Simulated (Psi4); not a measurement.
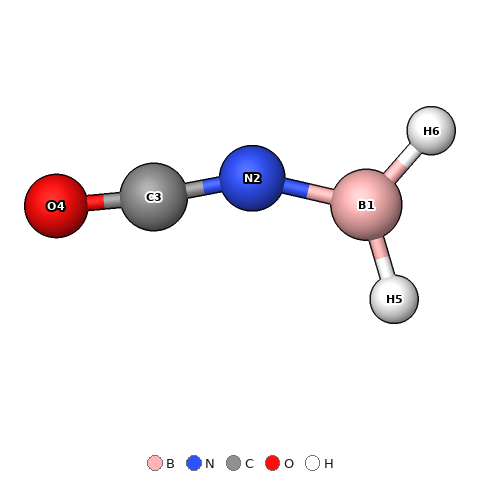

Structure of CH₂BNO, SMILES BN=C=O.

Unscaled harmonic wavenumbers and double-harmonic intensities, TPSS/6-31G(d) (dispersion D4), Psi4, at a geometry relaxed at this level, isolated molecule. Lorentzian lines of 12 cm⁻¹ full width. Close modes add up in the curve.

> Predict the infrared spectrum.

The most intense lines lie at 2363.4 cm⁻¹ (1104.0 km/mol), 2712.4 cm⁻¹ (140.9 km/mol) and 2620.3 cm⁻¹ (109.5 km/mol). It has no imaginary mode, so it is a minimum.

```tsv
cm⁻¹	km/mol
95.7	3.0
176.7	0.1
531.4	19.1
605.8	23.5
884.3	46.7
955.6	36.2
1018.5	58.6
1266.5	76.3
1544.7	61.4
2363.4	1104.0
2620.3	109.5
2712.4	140.9
```

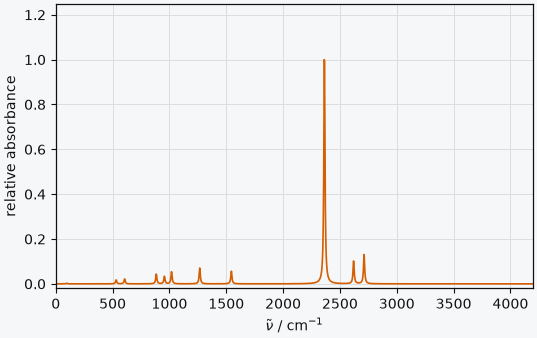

Note: double-zeta basis.

Cost: the Psi4 run behind this (6 atoms in its input) needed 3.6 min of wall time on one thread of Intel Xeon 6975P-C (Granite Rapids). Command: `psi4 -n 1 calc.in calc.out`. The host was shared with other jobs, which can slow a run.
